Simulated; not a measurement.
```yaml
crystal:
  lattice:
    - [7.98151, 0.00000, 0.00000]
    - [0.00000, 7.98151, 0.00000]
    - [0.00000, 0.00000, 7.98151]
  atoms:
    - { symbol: Ta, position: [0.12500, 0.12500, 0.12500] }
    - { symbol: Ta, position: [0.62500, 0.62500, 0.12500] }
    - { symbol: Ta, position: [0.62500, 0.12500, 0.62500] }
    - { symbol: Ta, position: [0.12500, 0.62500, 0.62500] }
    - { symbol: Ta, position: [0.12500, 0.37500, 0.37500] }
    - { symbol: Ta, position: [0.62500, 0.87500, 0.37500] }
    - { symbol: Ta, position: [0.62500, 0.37500, 0.87500] }
    - { symbol: Ta, position: [0.12500, 0.87500, 0.87500] }
    - { symbol: Ta, position: [0.37500, 0.37500, 0.12500] }
    - { symbol: Ta, position: [0.87500, 0.87500, 0.12500] }
    - { symbol: Ta, position: [0.87500, 0.37500, 0.62500] }
    - { symbol: Ta, position: [0.37500, 0.87500, 0.62500] }
    - { symbol: Ta, position: [0.37500, 0.12500, 0.37500] }
    - { symbol: Ta, position: [0.87500, 0.62500, 0.37500] }
    - { symbol: Ta, position: [0.87500, 0.12500, 0.87500] }
    - { symbol: Ta, position: [0.37500, 0.62500, 0.87500] }
    - { symbol: Ho, position: [0.50000, 0.00000, 0.00000] }
    - { symbol: Ho, position: [0.00000, 0.50000, 0.00000] }
    - { symbol: Ho, position: [0.00000, 0.00000, 0.50000] }
    - { symbol: Ho, position: [0.50000, 0.50000, 0.50000] }
    - { symbol: Ho, position: [0.75000, 0.25000, 0.25000] }
    - { symbol: Ho, position: [0.25000, 0.75000, 0.25000] }
    - { symbol: Ho, position: [0.25000, 0.25000, 0.75000] }
    - { symbol: Ho, position: [0.75000, 0.75000, 0.75000] }
```

Space group Fd-3m; built by placing these elements on a known structure type; computed pressure about −4 GPa in this cell; the SCF solution may not be the lowest one; no Hubbard U on the f states.

Computed with DFT, PAW plane waves, LDA, spin-orbit.

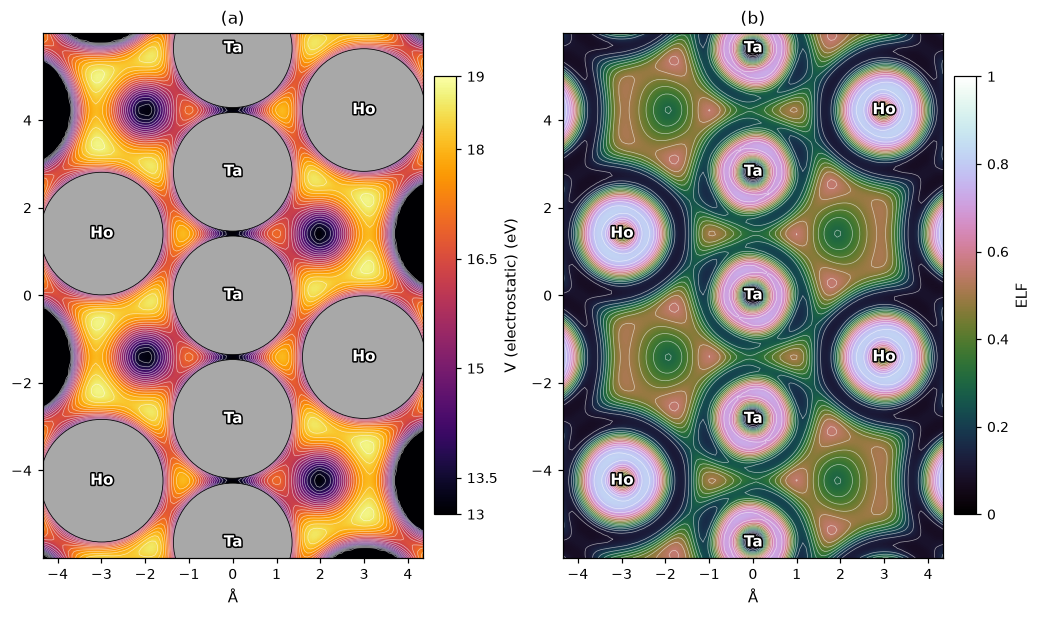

HoTa$_{2}$. (a) electrostatic potential (local pseudopotential plus Hartree) felt by an electron; (b) ELF on the (011) plane of the conventional cell. Grey discs cover the atomic cores in the potential map.

In a PAW calculation such maps are meaningful between the atoms, not at the nuclei.

### Interpret the plot.

Atoms in the plane: Ta and Ho.
Ta–Ta (2.82 Å): the ELF is about 0.30 at the midpoint.
Ho–Ta (3.31 Å): the ELF is about 0.25 at the midpoint: no shared electron pair shows on this line.
The features right at Ta and Ho lie inside the PAW spheres, where the map follows smoothed inner orbitals and isn't to be read closely.
Outside the cores the potential energy rises away from the atoms and is highest about 1.9 Å from the nearest atoms; its zero is arbitrary.

### What Bader charges does the calculation give?

Electrons move from Ho towards Ta. Bader charges: Ta −0.51 and Ho +1.01 e.

The run behind this (6 atoms in its input) took 2.5 min of wall time on 2 threads (processor not recorded). The program was a development build.
